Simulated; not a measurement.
# Wannier-function calculation, with input and output: GaSb

- system: GaSb (Pm-3m, 2 atoms in the cell)
- method: DFT, PBE, plane waves, PAW

The structure was built on a prototype by a generator. The geometry comes from this level: r2SCAN.

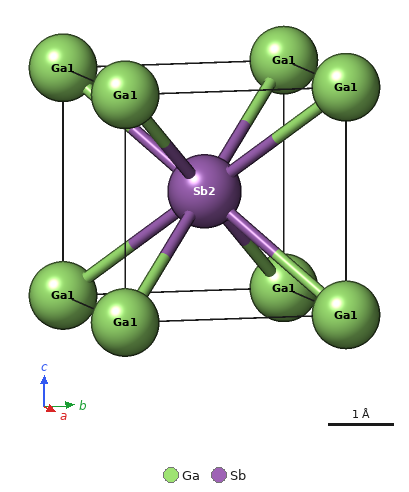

The input geometry (ball-and-stick view of the cell of the calculation, seen slightly off an axis; atoms are numbered from 1 in the order of the input). Near neighbours in the crystal (not all of them lie inside the picture): Ga has 8 Sb at 3.10 Å; Sb has 8 Ga at 3.10 Å.

Input file:
```yaml
crystal:
  lattice:
    - [3.5818184809, 0.0, 0.0]
    - [0.0, 3.5818184809, 0.0]
    - [0.0, 0.0, 3.5818184809]
  atoms:
    - { symbol: Ga, position: [0.0, 0.0, 0.0] }
    - { symbol: Sb, position: [0.5, 0.5, 0.5] }
kpoints:
  mp_grid: { grid: [6, 6, 6] }
  band_path:
    path:
      - [[0.0, 0.0, 0.0], [1.076688462136e-50, 0.5, 1.011909958075e-68], [0.5, 0.5, 5.37696132475e-35], [0.0, 0.0, 0.0], [0.5, 0.5, 0.5], [1.076688462136e-50, 0.5, 1.011909958075e-68]]
      - [[0.5, 0.5, 0.5], [0.5, 0.5, 5.37696132475e-35]]
    npoints: 10
hamiltonian:
  xc: pbe
scf:
  occupations: { method: fermi_dirac, width: 0.02 }
  n_extra_bands: 8
output:
  forces: false
  stress: false
  eigenvalues: true
  wannier:
    kmesh: [6, 6, 6]
    projections:
      - { species: Sb, l: s, shell: 5 }
      - { species: Sb, l: p, shell: 5 }
      - { species: Ga, l: s, shell: 4 }
      - { species: Ga, l: p, shell: 4 }
    minimise: true
    write_hr: true
    conv_tol: 1.0e-08
    max_iter: 1000
    disentanglement: { window: [18.46, 4.46] }
```

Launched with:
```bash
dft run input.yaml --threads 4 --pin off --max-ram 3686MiB --backend cpu --events-out ev --progress --plain --runs-dir out
```

Log:
```
Error: invalid value for `output.wannier.disentanglement.window`: [18.46, 4.46] eV must be finite with min < max
```

What the run reported:

```tsv
quantity	value
outcome	refused by the program
space group (tolerance 0.01 Å)	Pm-3m (221)
hardware	4 threads of Arm Neoverse V1, 24 GiB of memory available, shared host
```

Diagnosis:

Some settings of this run were drawn to be unusual or wrong. The program refused the input: “invalid value for `output.wannier.disentanglement.window`: [18.46, 4.46] eV must be finite with min < max”

Time and hardware: the run behind this (2 atoms in its input) lasted 0.05 s of wall time on 4 threads of Arm Neoverse V1. The machine was shared, and the program was a development build.
